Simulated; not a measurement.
**One shape, several levels: C4H5N ((Z)-2-Butenenitrile)**

We compute a comparison of 3 runs (revPBE/6-31G*, B3LYP/6-31G*, CCSD(T)/6-31G*) of C4H5N ((Z)-2-Butenenitrile). 

Program for the calculation: unnamed code.

39 further runs of the same task are left out: 39 set aside as unsound or not needed. Runs told in other sessions of the task aren't counted.

### 1 The structure to begin with

C4H5N: 10 atoms, total charge 0, spin state singlet. As SMILES, `C/C=C\C#N`. The C3–C4 distance was set to 2.133 Å, away from the relaxed value. At this shape a bond of the SMILES string is far longer than usual.

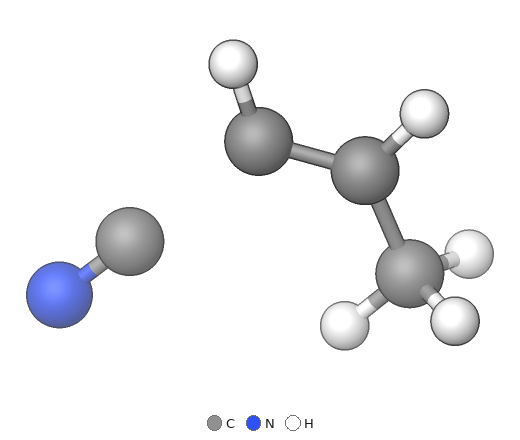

The structure, seen from a chosen angle (carbon grey, nitrogen blue, hydrogen white).

### 2 A single-point energy at revPBE/6-31G(d) (spherical functions) (run 1)

input.yaml reads:

```yaml
crystal:
  periodic: [false, false, false]
  atoms:
    - {symbol: C, position_ang: [-0.497134, -1.296251, 0.786307]}
    - {symbol: C, position_ang: [0.876756, -0.763621, 0.947637]}
    - {symbol: C, position_ang: [1.377556, 0.310349, 0.332987]}
    - {symbol: C, position_ang: [0.245920, 1.488860, -1.037750]}
    - {symbol: "N", position_ang: [-0.355550, 2.133460, -1.780250]}
    - {symbol: H, position_ang: [-1.087684, -0.702631, 0.088087]}
    - {symbol: H, position_ang: [-0.463814, -2.329981, 0.428597]}
    - {symbol: H, position_ang: [-1.011494, -1.318261, 1.752027]}
    - {symbol: H, position_ang: [1.535566, -1.296221, 1.628127]}
    - {symbol: H, position_ang: [2.397616, 0.631549, 0.509567]}
basis:
  gaussian:
    orbitals: 6-31G_st_-spherical.json
hamiltonian:
  xc: {name: revPBE}
accuracy: high
output: {orbitals: {seedname: orbitals}}
```

The basis set 6-31G* is read from a file made from the Basis Set Exchange's data (not shown).

Launch:

```sh
$ dft run input.yaml --threads 1 --pin off --max-ram 3480MiB --events-out events.jsonl --progress --plain --runs-dir runs
```

Standard output:

```text
Warning: RAYON_NUM_THREADS=1 ignored (pool sized by the plan → 1); use --threads N
Functional definition: revPBE
  name "revPBE"
  parameter kappa = 1.245
  parameter beta = 0.06672455060314922
  exchange = pbe_x(kappa = kappa, mu = beta*pi^2/3)
  correlation = pbe_c(beta = beta)
1903 factors; integrals over basis functions are off by at most 3.2e-9 eV
mean field evaluation 1: about -5704.5165 eV, gradient 6.4e1 eV
mean field evaluation 2: about -5625.4935 eV, gradient 1.7e2 eV
mean field evaluation 4: about -5713.9606 eV, gradient 6.2e0 eV
mean field evaluation 8: about -5714.0662 eV, gradient 3.3e-1 eV
mean field evaluation 16: about -5714.0558 eV, gradient 1.6e-4 eV
mean field -5714.05580728 eV, -209.9876777915 hartree, gradient 5.0e-8 eV, S^2 0.000000; 0 other end points of the search recorded, 0 dependent functions left out
reference -5714.05581010 eV, -209.9876778950 hartree; 18, 18 occupied and 62, 62 virtual orbitals, 1903 factors
Total energy: -5714.05581010 eV, -209.9876778950 hartree
```

Wall time 5.4 s (1 thread of Arm Neoverse V1, shared host); peak memory 0.21 GiB.

### 3 A single-point energy at B3LYP/6-31G(d) (Cartesian functions) (run 2)

input.yaml: that of step 2 with these lines changed.

```diff
@@ -7,3 +7,3 @@
     - {symbol: C, position_ang: [0.245920, 1.488860, -1.037750]}
-    - {symbol: "N", position_ang: [-0.355550, 2.133460, -1.780250]}
+    - {symbol: N, position_ang: [-0.355550, 2.133460, -1.780250]}
     - {symbol: H, position_ang: [-1.087684, -0.702631, 0.088087]}
@@ -14,6 +14,4 @@
 basis:
-  gaussian:
-    orbitals: 6-31G_st_-spherical.json
-hamiltonian:
-  xc: {name: revPBE}
+  gaussian: {orbitals: "6-31G*"}
+hamiltonian: {xc: {name: B3LYP}}
 accuracy: high
```

Launch:

```sh
$ dft run input.yaml --threads 1 --pin off --max-ram 3480MiB --events-out events.jsonl --progress --plain --runs-dir runs
```

Standard output:

```text
Warning: RAYON_NUM_THREADS=1 ignored (pool sized by the plan → 1); use --threads N
Functional definition: B3LYP
  name "B3LYP"
  parameter a0 = 0.2
  parameter ax = 0.72
  parameter ac = 0.81
  exchange = (1 - a0 - ax)*slater_x + ax*b88_x + a0*exact_x
  correlation = (1 - ac)*vwn_rpa_c + ac*lyp_c
1926 factors; integrals over basis functions are off by at most 3.3e-9 eV
mean field evaluation 1: about -5707.7016 eV, gradient 5.9e1 eV
mean field evaluation 2: about -5674.7487 eV, gradient 1.3e2 eV
mean field evaluation 4: about -5715.3757 eV, gradient 6.2e0 eV
mean field evaluation 8: about -5715.4498 eV, gradient 4.0e-1 eV
mean field evaluation 16: about -5715.5945 eV, gradient 1.3e-4 eV
mean field -5715.59448250 eV, -210.0442230629 hartree, gradient 1.4e-8 eV, S^2 0.000000; 0 other end points of the search recorded, 0 dependent functions left out
reference -5715.59451624 eV, -210.0442243028 hartree; 18, 18 occupied and 67, 67 virtual orbitals, 1926 factors
Total energy: -5715.59451624 eV, -210.0442243028 hartree
```

Run time: 6.9 s. Hardware: 1 thread of Arm Neoverse V1, shared host; peak memory 0.26 GiB.

### 4 A single-point energy at CCSD(T)/6-31G(d) (spherical functions) (run 3)

input.yaml: that of step 3 with these lines changed.

```diff
@@ -7,3 +7,3 @@
     - {symbol: C, position_ang: [0.245920, 1.488860, -1.037750]}
-    - {symbol: N, position_ang: [-0.355550, 2.133460, -1.780250]}
+    - {symbol: "N", position_ang: [-0.355550, 2.133460, -1.780250]}
     - {symbol: H, position_ang: [-1.087684, -0.702631, 0.088087]}
@@ -14,5 +14,5 @@
 basis:
-  gaussian: {orbitals: "6-31G*"}
-hamiltonian: {xc: {name: B3LYP}}
+  gaussian: {orbitals: 6-31G_st_-spherical.json}
+correlation: {method: ccsd_t, frozen_orbitals: {C: 1, H: 0, "N": 1}}
 accuracy: high
-output: {orbitals: {seedname: orbitals}}
+scf: {omitted_lower_state_checks: [cluster_reference, increment]}
```

The basis set 6-31G* is read from a file made from the Basis Set Exchange's data (not shown).

Launch:

```sh
$ dft run input.yaml --threads 1 --pin off --max-ram 3480MiB --events-out events.jsonl --progress --plain --runs-dir runs
```

Standard output, shortened:

```text
Warning: RAYON_NUM_THREADS=1 ignored (pool sized by the plan → 1); use --threads N
Functional definition: HF
  name "HF"
[...]
1903 factors; integrals over basis functions are off by at most 3.2e-9 eV
[...]
mean field -5678.61150183 eV, -208.6851235910 hartree, gradient 1.9e-8 eV, S^2 0.000000; 0 other end points of the search recorded, 0 dependent functions left out; unrestricted orbitals would lower it
5 core orbitals not correlated: weight in the atoms' cores, before any rotation towards them, 1.000 or more for the frozen orbitals, at most 0.000 for the correlated occupied ones
reference -5678.61150183 eV, -208.6851235910 hartree; 13, 13 occupied and 62, 62 virtual orbitals, 1903 factors
second order -17.92593425 eV of doubles, -0.00000000 eV of singles
cycle   1  -18.19612784 eV  change   -2.7e-1 eV  update   1.3e-1
[...]
cycle  24  -19.09394550 eV  change  -7.0e-10 eV  update   2.3e-9
perturbative correction -0.83417708 eV, -0.0306554422 hartree
Total energy: -5698.53962440 eV, -209.4174685877 hartree
Checks for a lower state left out: cluster_reference, increment
```

Wall time 19 s (1 thread of Arm Neoverse V1, shared host); peak memory 0.46 GiB.

### 5 The series

```csv
run,level,Cartesian functions,frozen core orbitals,energy (Eh),HOMO energy (eV),LUMO energy (eV),HOMO–LUMO gap (eV),wall time
1,revPBE/6-31G* (spherical functions),no,–,-209.987678,-7.00,-2.99,4.02,5.4 s
2,B3LYP/6-31G* (Cartesian functions),yes,–,-210.044224,-8.10,-2.31,5.79,6.9 s
3,CCSD(T)/6-31G* (spherical functions),no,5,-209.417469,–,–,–,19 s
```

### 6 What came out

| quantity | value |
| --- | --- |
| run 3: total energy | -209.41747 Eh |
| run 3: correlation energy (5 core orbitals frozen) | -732.3 mEh |
| run 3: (T) correction | -30.66 mEh |
| run 3: T1 diagnostic | 0.019 |

Totals of different functionals can't be ranked against each other. In run 3 the log says that unrestricted orbitals would lower the reference, so the values rest on an unstable closed-shell determinant (other closed-shell runs at this shape may share the fault). In all runs a closed-shell determinant meets a far-stretched bond; if it breaks into open shells, such a determinant describes it badly, and no broken-symmetry solution was shown. All runs together took 31 s, the longest 19 s.
